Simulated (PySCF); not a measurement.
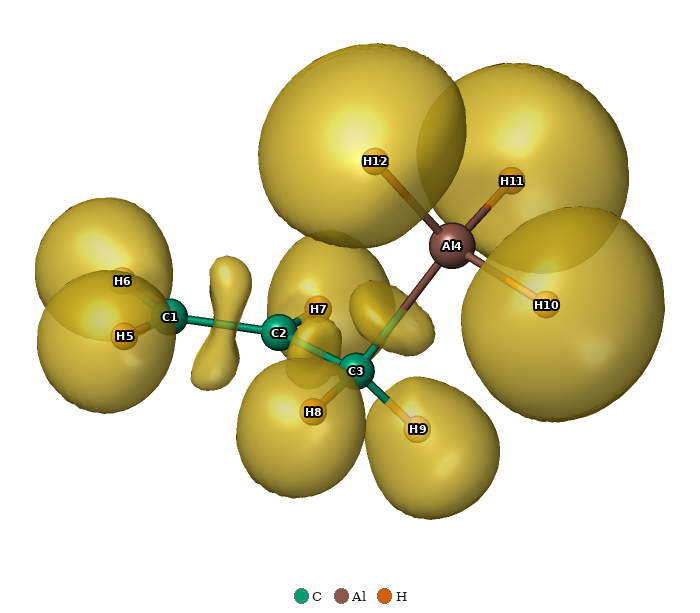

Figure. C3H8Al (SMILES C=C[CH2][AlH3-]) (charge −1). Isosurface of the electron localisation function at 0.85 (yellow), seen at a tilt. Core shells and regions of very low density are left out.

Geometry: PBE0-D3(BJ)/def2-SVP.

Theory: DFT single point, gas phase, functional B3LYP in PySCF.

```xyz
12

C    -2.0174    0.6837    0.0613
C    -0.8851    0.3998   -0.6096
C     0.0302   -0.7317   -0.4246
Al    1.7803   -0.1974    0.5334
H    -2.4004    0.0154    0.8411
H    -2.5717    1.6103   -0.1178
H    -0.5624    1.1361   -1.3625
H    -0.4331   -1.5542    0.1484
H     0.3769   -1.1292   -1.3957
H     2.7859   -1.5015    0.4518
H     2.4376    1.0789   -0.2723
H     1.4638    0.1890    2.0969
```

> What do the ELF domains correspond to?

At this value the surface marks out one region between bonded Al–C atoms (shared pairs), two regions between bonded C–C atoms (shared pairs) and eight regions around hydrogen nuclei. Along the contacts the grid gives the following. C–C (1.35 Å): the ELF peaks at about 0.95 between the atoms (localised, covalent bonding). C–Al (2.07 Å): the ELF peaks at about 0.95 between the atoms; a shared but strongly polarised pair.

Cost: the PySCF run behind this (12 atoms in its input) took 20 s (wall time) on one thread of Intel Xeon at 2.7 GHz, with a peak memory of 0.64 GiB. The host was shared, so the time is rough.
